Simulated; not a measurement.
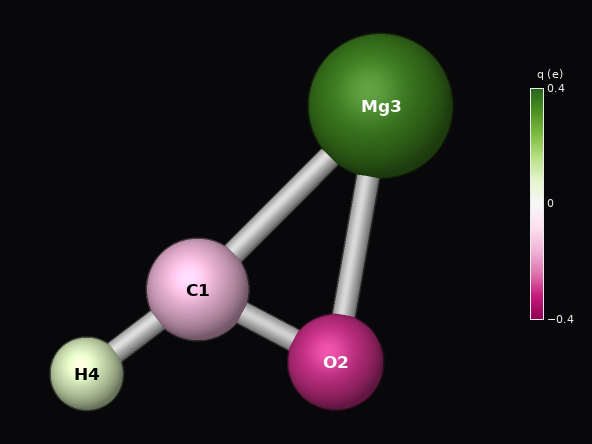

Atoms are coloured by their Mulliken charges. State: neutral, doublet. Computed geometry: PBE0-D4/def2-TZVP optimisation. No frequency run is at hand to confirm it as a minimum. Level of theory: UKS PBE0-D4/def2-TZVP.

Question: Which atom carries the highest charge (most positive or least negative)?

Answer: Mg3 (0.36 e).

Question: And the lowest?

Answer: O2 (−0.30 e).

List the Mulliken charges.

```tsv
atom	value (e)
C1	−0.15
O2	−0.30
Mg3	0.36
H4	0.10
```

Mulliken values depend strongly on the basis set and can even reverse the polarity of a bond.

Timing: the PBE0-D4/def2-TZVP relaxation behind this (4 atoms in its input) needed 12 s on 2 threads of Arm Neoverse V2. The host was shared, so the time is rough. The program was a development build.
